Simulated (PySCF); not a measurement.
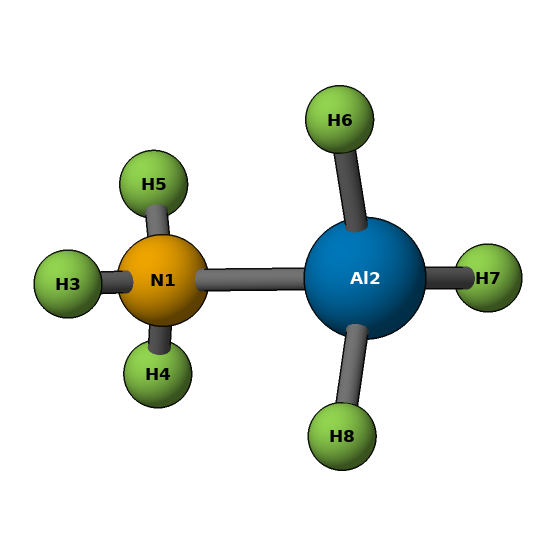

The questions are on isotropic NMR shieldings of the H atoms. The computed structure is the end point of a PBE0-D3(BJ)/def2-SVP optimisation. No frequency run is at hand to confirm it as a minimum. Level of theory: GIAO PBE0/def2-TZVP NMR shielding, non-relativistic, gas phase (PySCF 2.14.0).

Give the isotropic NMR shieldings of the H atoms atom by atom.

```csv
atom,σ (ppm)
H3,29.91
H4,29.91
H5,29.91
H6,27.19
H7,27.19
H8,27.19
```

Timing: the PBE0/def2-TZVP NMR shielding run behind this (8 atoms in its input) took 4.5 s on one thread of Arm Neoverse V1, with a peak memory of 0.43 GiB. The host was shared with other jobs.
